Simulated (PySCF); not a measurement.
# C₂H₆O₂Si₂: runs on many settings

Which settings matter for C₂H₆O₂Si₂ (`C#C[Si@@H](O)O[SiH3]`), and how do bad ones show?

Programs: PySCF 2.14.0, with density-fitted response routines of our own. Each step states its level of theory. These are calculated values for one molecule in the gas phase, unless marked as measured. Atoms count from 0, in the outputs and in this text.

**1. The molecule as given**

12 atoms, charge 0, multiplicity 1; geometry from: GFN2-xTB.

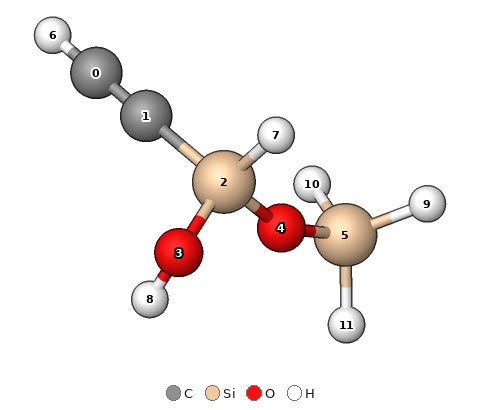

As it starts; carbon grey, silicon light orange, oxygen red, hydrogen white, atoms numbered; sticks join atoms by distance.

**2. Ultraviolet spectrum: OLYP/6-31G**

Job settings and geometry (Å):

```
{"job": {"kind": "uv", "xc": "OLYP", "basis": "6-31G", "nstates": 6, "ntriplets": 2, "tda": true, "scf": {"aux": "def2-qzvpp-jkfit"}, "grid": 3}, "charge": 0, "multiplicity": 1}
C      2.236791    -1.280967     1.360800
C      1.545980    -0.382829     0.960488
Si     0.467225     1.000240     0.351315
O      1.276243     2.017856    -0.615079
O     -0.746501     0.317975    -0.488771
Si    -2.033244    -0.624807    -0.746679
H      2.844379    -2.065720     1.711102
H     -0.053926     1.849464     1.405977
H      1.566274     1.763877    -1.487449
H     -3.148171    -0.076322     0.024189
H     -1.704059    -1.981716    -0.312647
H     -2.249792    -0.537738    -2.189272
```

Method: TDA OLYP/6-31G, vertical, gas phase, core orbitals frozen in the response.

On the command line:

```
> OMP_NUM_THREADS=1 python probes_run.py task.json out
```

One launch serves the whole session: the jobs run in the order shown.

Log:

```text
final grid: 153608 points
cycle   1  E = -808.7216743240  dE =  9.419e-01  |g| = 1.173e+00  |ddm| = 3.528e+00
cycle   2  E = -807.5812939834  dE =  1.140e+00  |g| = 2.558e+00  |ddm| = 3.943e+00
cycle   3  E = -808.9745006657  dE = -1.393e+00  |g| = 2.967e-01  |ddm| = 3.265e+00
cycle   4  E = -808.9895957900  dE = -1.510e-02  |g| = 2.271e-01  |ddm| = 5.820e-01
cycle   5  E = -808.9977381501  dE = -8.142e-03  |g| = 1.479e-01  |ddm| = 2.864e-01
cycle   6  E = -809.0032695764  dE = -5.531e-03  |g| = 2.534e-02  |ddm| = 1.309e-01
cycle   7  E = -809.0034139262  dE = -1.443e-04  |g| = 9.602e-03  |ddm| = 3.062e-02
cycle   8  E = -809.0034337861  dE = -1.986e-05  |g| = 1.150e-03  |ddm| = 1.094e-02
cycle   9  E = -809.0034342422  dE = -4.561e-07  |g| = 1.754e-04  |ddm| = 2.204e-03
cycle  10  E = -809.0034342538  dE = -1.158e-08  |g| = 2.595e-05  |ddm| = 3.882e-04
cycle  11  E = -809.0034342540  dE = -2.583e-10  |g| = 7.086e-06  |ddm| = 6.177e-05
converged SCF energy = -809.0034342540

Static polarisability (au): isotropic 60.409, principal 48.763 55.091 77.373

Singlet excitations
state   eV       nm        f      main configurations
  1   6.2905    197.1   0.00114   H->L+1 0.84, H-1->L 0.09
  2   6.3757    194.5   0.01011   H->L 0.63, H-1->L+1 0.27
  3   6.4262    192.9   0.00035   H-1->L 0.81, H->L+1 0.11
  4   6.5099    190.5   0.00131   H-2->L 0.93
  5   6.6060    187.7   0.00875   H-2->L+1 0.91
  6   6.7785    182.9   0.01699   H-3->L 0.79, H-1->L+1 0.12

Triplet excitations (Tamm-Dancoff, eV): 5.2312 5.7825
```

It took 14 s on 1 thread of Arm Neoverse V1, shared host.

Frontier orbitals and where they lie:

```
orbital     eV                        atoms
 HOMO−3  -7.19    O4 38 %, O3 16 %, C1 14 %
 HOMO−2  -6.92    O4 52 %, H9 12 %, H7 11 %
 HOMO−1  -6.86     C0 44 %, C1 42 %, O3 6 %
   HOMO  -6.66    C0 33 %, C1 26 %, O4 19 %
   LUMO  -0.51  C0 28 %, Si5 22 %, Si2 20 %
 LUMO+1  -0.42   C0 32 %, C1 20 %, Si2 19 %
 LUMO+2   0.22   Si5 42 %, C0 19 %, C1 18 %
```

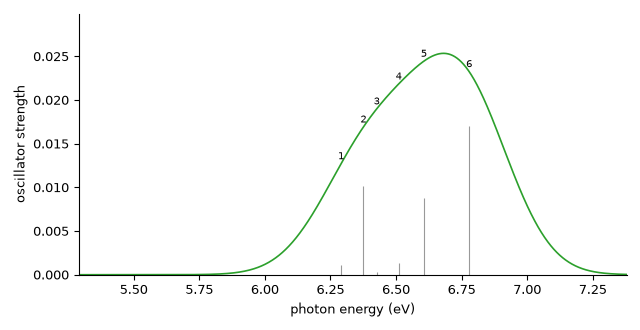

Absorption spectrum from the 6 singlet states computed; above the last one it falls off for lack of states. Lines are broadened to a width of 0.40 eV (Gaussian).

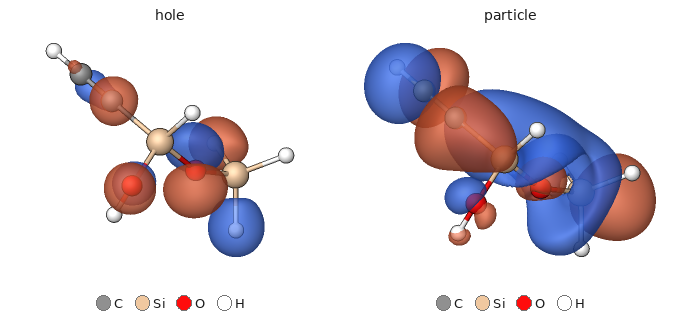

Leading natural transition orbitals of singlet state 6: the electron leaves the hole (left) for the particle orbital (right).

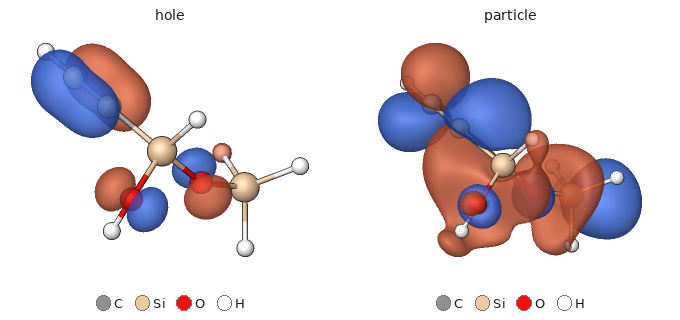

Leading natural transition orbitals of singlet state 1: the electron leaves the hole (left) for the particle orbital (right).

Ground-state properties from the same run:

```
           property  computed
  dipole moment (D)      2.24
polarisability (Å³)      8.95
 HOMO–LUMO gap (eV)      6.16
      −ε(HOMO) (eV)      6.66
```

Orbitals, density, ELF and potential are computed afterwards from the orbital file.

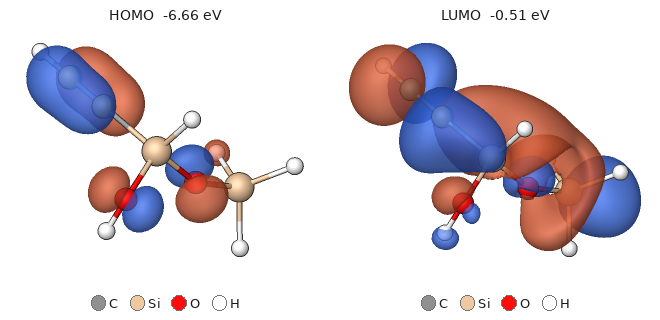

OLYP/6-31G orbitals near the gap, drawn at the value that encloses 70 % of each; the two colours are the two signs.

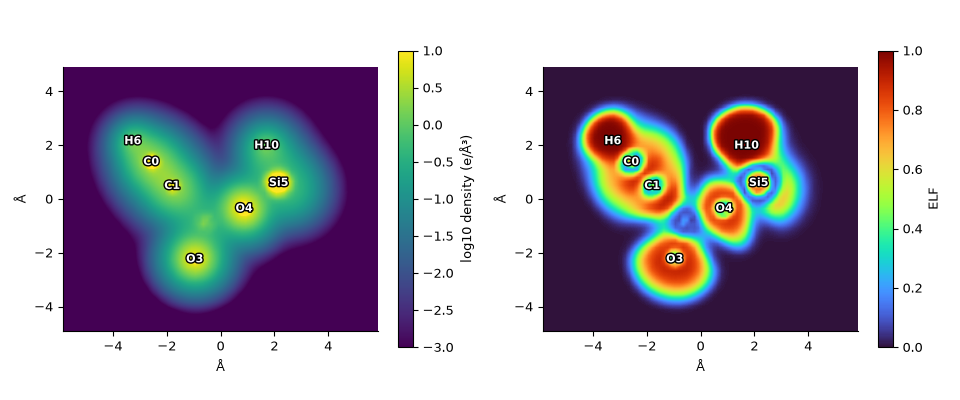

Density (left) and ELF (right) in a plane through or near 7 of the atoms.

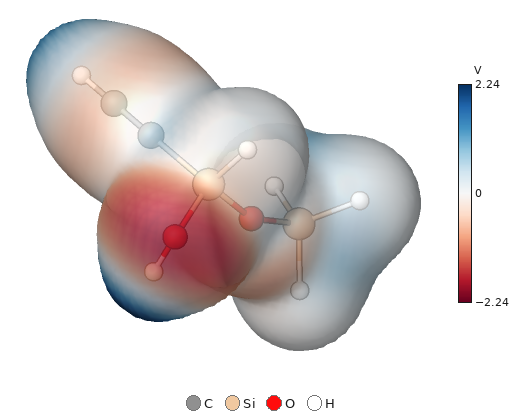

The potential that a unit positive charge feels on the 0.002 e/bohr³ surface, from -1.83 V near O3 to 2.24 V near H8.

**3. Indirect couplings: PBE0/Sadlej pVTZ**

Job settings and geometry (Å):

```
{"job": {"kind": "j", "xc": "PBE0", "basis": "Sadlej pVTZ", "scf": {"diis": false, "max_cycle": 55}}, "charge": 0, "multiplicity": 1}
C      2.907828    -1.665257     1.769040
C      2.009774    -0.497678     1.248634
Si     0.607392     1.300312     0.456710
O      1.659116     2.623213    -0.799603
O     -0.970451     0.413368    -0.635402
Si    -2.643217    -0.812249    -0.970683
H      3.697693    -2.685436     2.224433
H     -0.070104     2.404303     1.827770
H      2.036156     2.293040    -1.933684
H     -4.092622    -0.099219     0.031446
H     -2.215277    -2.576231    -0.406441
H     -2.924730    -0.699059    -2.846054
```

Level: PBE0/Sadlej pVTZ indirect spin-spin coupling, non-relativistic, gas phase.

Log:

```text
final grid: 100920 points
cycle   1  E = -807.9167189365  dE = -7.077e-01  |g| = 1.210e+00  |ddm| = 3.795e+00
cycle   2  E = -801.9485630094  dE =  5.968e+00  |g| = 4.108e+00  |ddm| = 5.259e+00
cycle   3  E = -778.3455551307  dE =  2.360e+01  |g| = 7.472e+00  |ddm| = 1.124e+01
cycle   4  E = -667.6512130528  dE =  1.107e+02  |g| = 1.263e+01  |ddm| = 2.614e+01
cycle   5  E = -654.4531976805  dE =  1.320e+01  |g| = 1.435e+01  |ddm| = 3.900e+01
cycle   6  E = -514.3967285135  dE =  1.401e+02  |g| = 1.435e+01  |ddm| = 1.761e+02
cycle   7  E = -641.6170866999  dE = -1.272e+02  |g| = 1.234e+01  |ddm| = 2.044e+02
cycle   8  E = -462.6632823016  dE =  1.790e+02  |g| = 1.451e+01  |ddm| = 2.313e+02
cycle   9  E = -635.6847538222  dE = -1.730e+02  |g| = 1.187e+01  |ddm| = 2.365e+02
cycle  10  E = -462.9991367915  dE =  1.727e+02  |g| = 1.463e+01  |ddm| = 2.417e+02
[... 35 cycles left out ...]
cycle  46  E = -463.0091121758  dE =  1.727e+02  |g| = 1.463e+01  |ddm| = 2.417e+02
cycle  47  E = -635.6829091039  dE = -1.727e+02  |g| = 1.187e+01  |ddm| = 2.417e+02
cycle  48  E = -463.0091121758  dE =  1.727e+02  |g| = 1.463e+01  |ddm| = 2.417e+02
cycle  49  E = -635.6829091039  dE = -1.727e+02  |g| = 1.187e+01  |ddm| = 2.417e+02
cycle  50  E = -463.0091121758  dE =  1.727e+02  |g| = 1.463e+01  |ddm| = 2.417e+02
cycle  51  E = -635.6829091039  dE = -1.727e+02  |g| = 1.187e+01  |ddm| = 2.417e+02
cycle  52  E = -463.0091121758  dE =  1.727e+02  |g| = 1.463e+01  |ddm| = 2.417e+02
cycle  53  E = -635.6829091039  dE = -1.727e+02  |g| = 1.187e+01  |ddm| = 2.417e+02
cycle  54  E = -463.0091121758  dE =  1.727e+02  |g| = 1.463e+01  |ddm| = 2.417e+02
cycle  55  E = -635.6829091039  dE = -1.727e+02  |g| = 1.187e+01  |ddm| = 2.417e+02
SCF not converged, last energy = -635.6829091039
```

Run time: 56 s. Hardware: 1 thread of Arm Neoverse V1, shared host; peak memory 0.75 GiB.

Diagnosis: The SCF swings between two densities 172.67 Eh apart: plain iteration without DIIS overshoots. Besides, the coordinates were scaled in this input. The remedy is to turn DIIS on, and undo the other change. Numbers printed on the way are no properties of the molecule.

**4. Nuclear shieldings: PBE/pcSseg-1**

Job settings and geometry (Å):

```
{"job": {"kind": "nmr", "xc": "PBE", "basis": "pcSseg-1", "pop": false, "scf": {"guess": "huckel"}, "grid": 3}, "charge": 0, "multiplicity": 1}
C      2.236791    -1.280967     1.360800
C      1.545980    -0.382829     0.960488
Si     0.467225     1.000240     0.351315
O      1.276243     2.017856    -0.615079
O     -0.746501     0.317975    -0.488771
Si    -2.033244    -0.624807    -0.746679
H      2.844379    -2.065720     1.711102
H     -0.053926     1.849464     1.405977
H      1.566274     1.763877    -1.487449
H     -3.148171    -0.076322     0.024189
H     -1.704059    -1.981716    -0.312647
H     -2.249792    -0.537738    -2.189272
```

With the program's defaults for keys left out, this is: GIAO PBE/pcSseg-1 NMR shielding, non-relativistic, gas phase.

Log:

```text
final grid: 153608 points
cycle   1  E = -800.3738289238  dE =  6.662e+00  |g| = 5.150e+00  |ddm| = 5.565e+00
cycle   2  E = -773.5778635076  dE =  2.680e+01  |g| = 8.135e+00  |ddm| = 1.334e+01
cycle   3  E = -808.1786076572  dE = -3.460e+01  |g| = 1.436e+00  |ddm| = 1.279e+01
cycle   4  E = -808.1701373267  dE =  8.470e-03  |g| = 1.268e+00  |ddm| = 2.676e+00
cycle   5  E = -808.5191319620  dE = -3.490e-01  |g| = 8.620e-01  |ddm| = 1.598e+00
cycle   6  E = -808.6969703714  dE = -1.778e-01  |g| = 1.875e-01  |ddm| = 6.880e-01
cycle   7  E = -808.7023962077  dE = -5.426e-03  |g| = 1.197e-01  |ddm| = 2.170e-01
cycle   8  E = -808.7051295006  dE = -2.733e-03  |g| = 4.200e-02  |ddm| = 8.911e-02
cycle   9  E = -808.7054551111  dE = -3.256e-04  |g| = 1.501e-02  |ddm| = 3.020e-02
cycle  10  E = -808.7055151448  dE = -6.003e-05  |g| = 4.873e-03  |ddm| = 2.372e-02
cycle  11  E = -808.7055219713  dE = -6.826e-06  |g| = 8.275e-04  |ddm| = 6.434e-03
cycle  12  E = -808.7055221002  dE = -1.288e-07  |g| = 2.398e-04  |ddm| = 8.945e-04
cycle  13  E = -808.7055221156  dE = -1.543e-08  |g| = 7.920e-05  |ddm| = 3.346e-04
cycle  14  E = -808.7055221173  dE = -1.688e-09  |g| = 1.120e-05  |ddm| = 9.711e-05
cycle  15  E = -808.7055221173  dE = -2.569e-11  |g| = 6.593e-06  |ddm| = 2.022e-05
converged SCF energy = -808.7055221173

GIAO shielding tensors (ppm)
atom      isotropic    diamagn.    paramagn.     s11        s22        s33       span
  0 C       89.426     258.796    -169.370      7.261     10.267    250.748    243.487
  1 C       94.709     261.820    -167.112     -3.328      0.175    287.280    290.608
  2 Si     398.064     880.853    -482.789    372.049    399.654    422.490     50.441
  3 O      267.785     386.748    -118.963    220.115    288.159    295.080     74.965
  4 O      275.650     399.022    -123.372    228.362    270.720    327.869     99.508
  5 Si     381.122     880.733    -499.611    342.595    346.844    453.926    111.331
  6 H       29.996      33.726      -3.730     25.027     25.246     39.713     14.686
  7 H       26.900      28.949      -2.049     23.902     24.148     32.649      8.747
  8 H       29.393      31.602      -2.209     22.544     24.487     41.147     18.603
  9 H       26.197      28.882      -2.685     22.809     24.544     31.239      8.430
 10 H       26.150      30.043      -3.893     22.614     25.241     30.595      7.981
 11 H       26.297      29.090      -2.792     22.706     24.695     31.491      8.784
```

It took 29 s on 1 thread of Arm Neoverse V1, shared host.

Shifts follow as δ = σ(reference) − σ, with reference shieldings (ppm) from runs at the same level and on the same kind of geometry: ¹H TMS 31.64, ¹³C TMS 182.6, ²⁹Si TMS 330.5, ¹⁷O H2O 336.3. The references are single molecules in the gas phase, so shifts against H2O, NH3, PH3, H3PO4 or CFCl3 are not on the usual liquid scales and can be off by tens of ppm. Atoms listed in one row are averaged.

```
       atoms                             environment  σ (ppm)  δ (ppm)
          C0                  terminal alkyne carbon     89.4     93.2
          C1                           alkyne carbon     94.7     87.9
H9, H10, H11       hydrogen on a silicon bonded to O    26.21     5.43
          H7  hydrogen on a silicon bonded to C, 2 O    26.90     4.74
          H8      hydrogen on an oxygen bonded to Si    29.39     2.25
          H6    hydrogen on a terminal alkyne carbon    30.00     1.64
         Si5                silicon bonded to O, 3 H    381.1    -50.6
         Si2             silicon bonded to C, 2 O, H    398.1    -67.5
          O3                  oxygen bonded to Si, H    267.8     68.5
          O4                   oxygen bonded to 2 Si    275.7     60.7
```

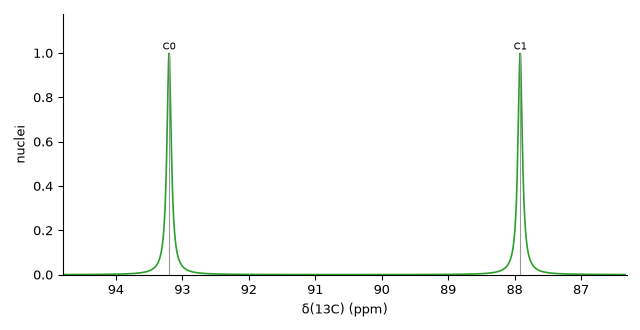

¹³C lines at the computed shifts, without couplings. Lines are broadened to a width of 0.08 ppm (Lorentzian).

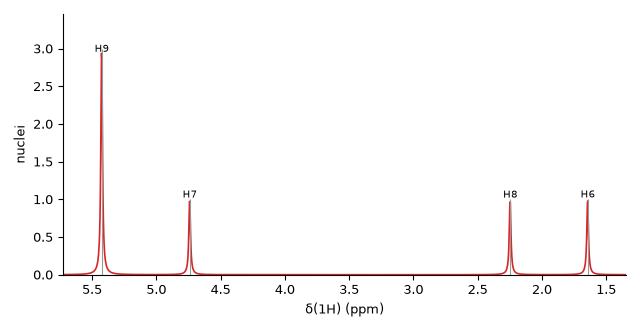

¹H lines at the computed shifts, without couplings. Lines are broadened to a width of 0.02 ppm (Lorentzian).

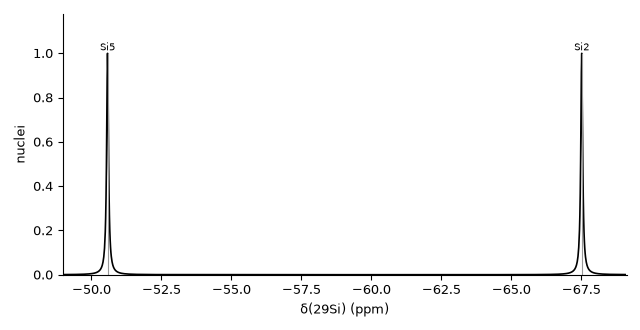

²⁹Si lines at the computed shifts, without couplings. Lines are broadened to a width of 0.08 ppm (Lorentzian).

(Part 1 of 2 ends here.)
